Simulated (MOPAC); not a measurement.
**Ge₂H₃F: geometry relaxation (part 3 of 3)**

Ge₂H₃F, multiplicity 3, SMILES [F][Ge][GeH3]; PM6-D3, unrestricted, dispersion D3, COSMO solvent benzene (MOPAC 23.2.5). The geometry comes from this level: GFN2-xTB.

Geometry of the input (Å):
```
F  0.0000  0.0000  0.0000
Ge 1.8525  0.0000  0.0000
Ge 2.2290  2.4808  0.0000
H  1.8117  3.3312  -1.2100
H  3.7528  2.4852  0.0126
H  1.7902  3.3301  1.2027
```

Output, continued:
```
 250.00  VIB.     0.7927D+01                  1289.2352    10.1224     9.2710
         ROT.     0.1145D+06                   745.2016     2.9808    26.1283
         INT.     0.9076D+06                  2034.4368    13.1032    35.3993
         TRA.     0.1606D+28                  1242.0027     4.9680    40.3755
         TOT.                        2.925    3276.4394    18.0712    75.7747

 260.00  VIB.     0.8793D+01                  1392.0772    10.4439     9.6743
         ROT.     0.1214D+06                   775.0097     2.9808    26.2452
         INT.     0.1068D+07                  2167.0868    13.4247    35.9195
         TRA.     0.1703D+28                  1291.6828     4.9680    40.5703
         TOT.                        3.107    3458.7696    18.3927    76.4898

 270.00  VIB.     0.9752D+01                  1498.0698    10.7525    10.0743
         ROT.     0.1285D+06                   804.8177     2.9808    26.3577
         INT.     0.1253D+07                  2302.8875    13.7333    36.4320
         TRA.     0.1803D+28                  1341.3629     4.9680    40.7578
         TOT.                        3.293    3644.2504    18.7013    77.1898

 280.00  VIB.     0.1081D+02                  1607.0854    11.0485    10.4707
         ROT.     0.1357D+06                   834.6258     2.9808    26.4661
         INT.     0.1467D+07                  2441.7112    14.0293    36.9368
         TRA.     0.1904D+28                  1391.0430     4.9680    40.9385
         TOT.                        3.481    3832.7542    18.9973    77.8753

 290.00  VIB.     0.1199D+02                  1718.9984    11.3321    10.8634
         ROT.     0.1430D+06                   864.4339     2.9808    26.5707
         INT.     0.1715D+07                  2583.4323    14.3129    37.4341
         TRA.     0.2007D+28                  1440.7231     4.9680    41.1128
         TOT.                        3.673    4024.1554    19.2809    78.5469

 300.00  VIB.     0.1328D+02                  1833.6863    11.6035    11.2522
         ROT.     0.1505D+06                   894.2419     2.9808    26.6718
         INT.     0.1999D+07                  2727.9282    14.5843    37.9239
         TRA.     0.2111D+28                  1490.4032     4.9680    41.2812
         TOT.                        3.867    4218.3314    19.5524    79.2052

 310.00  VIB.     0.1471D+02                  1951.0305    11.8634    11.6369
         ROT.     0.1581D+06                   924.0500     2.9808    26.7695
         INT.     0.2326D+07                  2875.0805    14.8442    38.4064
         TRA.     0.2218D+28                  1540.0833     4.9680    41.4441
         TOT.                        4.064    4415.1638    19.8122    79.8506

 320.00  VIB.     0.1629D+02                  2070.9174    12.1122    12.0175
         ROT.     0.1658D+06                   953.8580     2.9808    26.8642
         INT.     0.2702D+07                  3024.7754    15.0930    38.8817
         TRA.     0.2326D+28                  1589.7634     4.9680    41.6019
         TOT.                        4.263    4614.5388    20.0610    80.4835

 330.00  VIB.     0.1804D+02                  2193.2384    12.3503    12.3939
         ROT.     0.1736D+06                   983.6661     2.9808    26.9559
         INT.     0.3132D+07                  3176.9045    15.3311    39.3498
         TRA.     0.2436D+28                  1639.4435     4.9680    41.7547
         TOT.                        4.465    4816.3480    20.2991    81.1045

 340.00  VIB.     0.1996D+02                  2317.8906    12.5785    12.7660
         ROT.     0.1816D+06                  1013.4742     2.9808    27.0449
         INT.     0.3624D+07                  3331.3648    15.5593    39.8109
         TRA.     0.2547D+28                  1689.1236     4.9680    41.9031
         TOT.                        4.669    5020.4884    20.5273    81.7139

 350.00  VIB.     0.2207D+02                  2444.7767    12.7972    13.1338
         ROT.     0.1897D+06                  1043.2822     2.9808    27.1313
         INT.     0.4186D+07                  3488.0589    15.7780    40.2651
         TRA.     0.2661D+28                  1738.8037     4.9680    42.0471
         TOT.                        4.875    5226.8626    20.7460    82.3121

 360.00  VIB.     0.2439D+02                  2573.8051    13.0070    13.4973
         ROT.     0.1978D+06                  1073.0903     2.9808    27.2152
         INT.     0.4826D+07                  3646.8954    15.9879    40.7125
         TRA.     0.2775D+28                  1788.4838     4.9680    42.1870
         TOT.                        5.084    5435.3792    20.9559    82.8995

 370.00  VIB.     0.2695D+02                  2704.8900    13.2086    13.8564
         ROT.     0.2061D+06                  1102.8984     2.9808    27.2969
         INT.     0.5556D+07                  3807.7883    16.1894    41.1533
         TRA.     0.2892D+28                  1838.1639     4.9680    42.3231
         TOT.                        5.294    5645.9523    21.1574    83.4765

 380.00  VIB.     0.2976D+02                  2837.9509    13.4023    14.2113
         ROT.     0.2146D+06                  1132.7064     2.9808    27.3764
         INT.     0.6385D+07                  3970.6573    16.3832    41.5877
         TRA.     0.3010D+28                  1887.8440     4.9680    42.4556
         TOT.                        5.507    5858.5013    21.3512    84.0433

 390.00  VIB.     0.3285D+02                  2972.9128    13.5889    14.5618
         ROT.     0.2231D+06                  1162.5145     2.9808    27.4538
         INT.     0.7327D+07                  4135.4273    16.5697    42.0156
         TRA.     0.3129D+28                  1937.5242     4.9680    42.5847
         TOT.                        5.721    6072.9514    21.5377    84.6003

 400.00  VIB.     0.3623D+02                  3109.7058    13.7686    14.9081
         ROT.     0.2317D+06                  1192.3226     2.9808    27.5293
         INT.     0.8395D+07                  4302.0283    16.7495    42.4374
         TRA.     0.3251D+28                  1987.2043     4.9680    42.7105
         TOT.                        5.938    6289.2326    21.7175    85.1479

   *: NOTE: HEATS OF FORMATION ARE RELATIVE TO THE
            ELEMENTS IN THEIR STANDARD STATE AT 298K
              (=  Standard Enthalpy of Formation).

            Hvib:  Zero-point energy is not included.
                   frequencies of less than zero cm-1 are not included.
            Hrot = (3/2)RT
            Htra = (3/2)RT + pV = (5/2)RT

            Heat capacity is Cp, not Cv

           FORCE CONSTANT IN INTERNAL COORDINATES (Millidynes/A)

    ATOM   CHEMICAL  BOND LENGTH      BOND ANGLE     TWIST ANGLE
   NUMBER   SYMBOL  FORCE CONSTANT  FORCE CONSTANT  FORCE CONSTANT

      1       F        0.000000        0.000000        0.000000
      2      Ge        3.657349        0.000000        0.000000
      3      Ge        1.476778        0.087619        0.000000
      4       H        3.036776        0.490461        0.066745
      5       H        3.083825        0.475135        0.430606
      6       H        3.020967        0.525751        0.386293

 *                    *
 * JOB ENDED NORMALLY *
 *                    *

 TOTAL JOB TIME:             0.95 SECONDS

 == MOPAC DONE ==
```

Trajectory as extended XYZ (Å, eV, eV/Å), 22 frames, from step=0 to step=21:
```
6
Properties=species:S:1:pos:R:3 step=0 energy=0.66744
F     0.0000    0.0000    0.0000
Ge    1.8525    0.0000    0.0000
Ge    2.2290    2.4808    0.0000
H     1.8117    3.3312   -1.2100
H     3.7528    2.4852    0.0126
H     1.7902    3.3301    1.2027
6
Properties=species:S:1:pos:R:3 step=1 energy=0.46177
F     0.0000    0.0000    0.0000
Ge    1.8080    0.0000    0.0000
Ge    2.2393    2.4590    0.0000
H     1.8347    3.2980   -1.2179
H     3.7674    2.5194    0.0718
H     1.6926    3.1574    1.2504
6
Properties=species:S:1:pos:R:3 step=2 energy=0.29438
F     0.0000    0.0000    0.0000
Ge    1.7348    0.0000    0.0000
Ge    2.2935    2.4050    0.0000
H     1.9148    3.2075   -1.2411
H     3.8196    2.5129    0.1632
H     1.5979    2.9130    1.2626
6
Properties=species:S:1:pos:R:3 step=3 energy=0.26202
F     0.0000    0.0000    0.0000
Ge    1.7215    0.0000    0.0000
Ge    2.3669    2.3704    0.0000
H     2.0029    3.1426   -1.2615
H     3.8895    2.4617    0.1965
H     1.6224    2.8511    1.2454
6
Properties=species:S:1:pos:R:3 step=4 energy=0.21529
F     0.0000    0.0000    0.0000
Ge    1.7208    0.0000    0.0000
Ge    2.5385    2.2978    0.0000
H     2.1955    3.0021   -1.3042
H     4.0529    2.3113    0.2349
H     1.7442    2.8177    1.2011
6
Properties=species:S:1:pos:R:3 step=5 energy=0.18413
F     0.0000    0.0000    0.0000
Ge    1.7329    0.0000    0.0000
Ge    2.7099    2.2244    0.0000
H     2.3766    2.8600   -1.3433
H     4.2112    2.1216    0.2493
H     1.9237    2.8595    1.1539
6
Properties=species:S:1:pos:R:3 step=6 energy=0.17356
F     0.0000    0.0000    0.0000
Ge    1.7408    0.0000    0.0000
Ge    2.7879    2.1955    0.0000
H     2.4559    2.8022   -1.3609
H     4.2787    2.0080    0.2415
H     2.0525    2.9219    1.1339
6
Properties=species:S:1:pos:R:3 step=7 energy=0.16959
F     0.0000    0.0000    0.0000
Ge    1.7409    0.0000    0.0000
Ge    2.8139    2.1898    0.0000
H     2.4836    2.7894   -1.3672
H     4.2998    1.9563    0.2307
H     2.1214    2.9544    1.1335
6
Properties=species:S:1:pos:R:3 step=8 energy=0.16762
F     0.0000    0.0000    0.0000
Ge    1.7379    0.0000    0.0000
Ge    2.8288    2.1881    0.0000
H     2.5014    2.7859   -1.3700
H     4.3123    1.9234    0.2208
H     2.1685    2.9636    1.1420
6
Properties=species:S:1:pos:R:3 step=9 energy=0.16665
F     0.0000    0.0000    0.0000
Ge    1.7350    0.0000    0.0000
Ge    2.8428    2.1855    0.0000
H     2.5190    2.7826   -1.3709
H     4.3249    1.8993    0.2137
H     2.2021    2.9557    1.1537
6
Properties=species:S:1:pos:R:3 step=10 energy=0.16653
F     0.0000    0.0000    0.0000
Ge    1.7344    0.0000    0.0000
Ge    2.8510    2.1833    0.0000
H     2.5300    2.7803   -1.3702
H     4.3329    1.8900    0.2114
H     2.2137    2.9434    1.1613
6
Properties=species:S:1:pos:R:3 step=11 energy=0.16641
F     0.0000    0.0000    0.0000
Ge    1.7352    0.0000    0.0000
Ge    2.8560    2.1818    0.0000
H     2.5367    2.7786   -1.3695
H     4.3374    1.8857    0.2112
H     2.2172    2.9361    1.1643
6
Properties=species:S:1:pos:R:3 step=12 energy=0.16638
F     0.0000    0.0000    0.0000
Ge    1.7359    0.0000    0.0000
Ge    2.8574    2.1815    0.0000
H     2.5390    2.7784   -1.3691
H     4.3384    1.8841    0.2113
H     2.2170    2.9344    1.1648
6
Properties=species:S:1:pos:R:3 step=13 energy=0.16636
F     0.0000    0.0000    0.0000
Ge    1.7363    0.0000    0.0000
Ge    2.8576    2.1816    0.0000
H     2.5401    2.7786   -1.3690
H     4.3382    1.8827    0.2114
H     2.2161    2.9344    1.1645
6
Properties=species:S:1:pos:R:3 step=14 energy=0.16601
F     0.0000    0.0000    0.0000
Ge    1.7364    0.0000    0.0000
Ge    2.8573    2.1818    0.0000
H     2.5407    2.7790   -1.3691
H     4.3374    1.8811    0.2114
H     2.2146    2.9353    1.1636
6
Properties=species:S:1:pos:R:3 step=15 energy=0.16601
F     0.0000    0.0000    0.0000
Ge    1.7364    0.0000    0.0000
Ge    2.8599    2.1812    0.0000
H     2.5460    2.7782   -1.3697
H     4.3381    1.8704    0.2096
H     2.2176    2.9372    1.1622
6
Properties=species:S:1:pos:R:3 step=16 energy=0.16599
F     0.0000    0.0000    0.0000
Ge    1.7362    0.0000    0.0000
Ge    2.8581    2.1816    0.0000
H     2.5425    2.7787   -1.3695
H     4.3375    1.8766    0.2102
H     2.2157    2.9362    1.1629
6
Properties=species:S:1:pos:R:3 step=17 energy=0.16599
F     0.0000    0.0000    0.0000
Ge    1.7360    0.0000    0.0000
Ge    2.8578    2.1817    0.0000
H     2.5418    2.7788   -1.3696
H     4.3375    1.8773    0.2096
H     2.2156    2.9360    1.1630
6
Properties=species:S:1:pos:R:3 step=18 energy=0.16599
F     0.0000    0.0000    0.0000
Ge    1.7359    0.0000    0.0000
Ge    2.8577    2.1817    0.0000
H     2.5413    2.7786   -1.3698
H     4.3378    1.8774    0.2082
H     2.2161    2.9358    1.1631
6
Properties=species:S:1:pos:R:3 step=19 energy=0.16599
F     0.0000    0.0000    0.0000
Ge    1.7359    0.0000    0.0000
Ge    2.8579    2.1816    0.0000
H     2.5410    2.7785   -1.3698
H     4.3381    1.8772    0.2070
H     2.2167    2.9357    1.1633
6
Properties=species:S:1:pos:R:3 step=20 energy=0.16599
F     0.0000    0.0000    0.0000
Ge    1.7361    0.0000    0.0000
Ge    2.8580    2.1816    0.0000
H     2.5403    2.7784   -1.3696
H     4.3385    1.8772    0.2049
H     2.2178    2.9356    1.1639
6
Properties=species:S:1:pos:R:3 step=21 energy=0.16599
F     0.0000    0.0000    0.0000
Ge    1.7361    0.0000    0.0000
Ge    2.8579    2.1816    0.0000
H     2.5400    2.7786   -1.3694
H     4.3385    1.8774    0.2048
H     2.2180    2.9356    1.1641
```

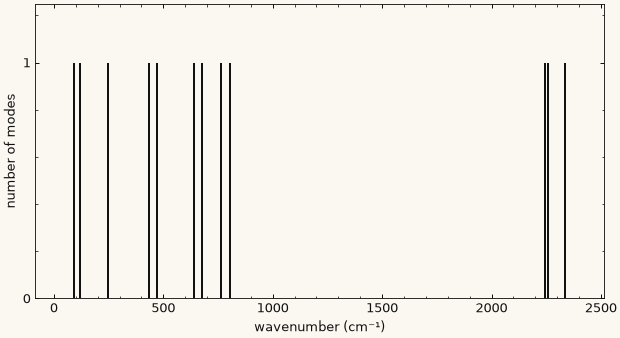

Figure 1. Harmonic vibrational wavenumbers from the force constants; neighbouring modes closer than 10 cm⁻¹ are counted in one stick. 12 modes from 94 to 2336 cm⁻¹, none imaginary.

Summary:

```tsv
quantity	value
outcome	converged
heat of formation	3.83 kcal/mol
basis functions	15
⟨S²⟩	2.002
zero-point energy	0.025271 hartree
wavenumbers, lowest and highest	94 and 2336 cm⁻¹
wall time	0.77 s
peak memory	0.11 GiB
```

Remarks:

Settings noted for this run: converger; damp; itry. MOPAC's energies along a path are heats of formation.

Hardware: one thread of Arm Neoverse N1. The host was shared with other jobs.
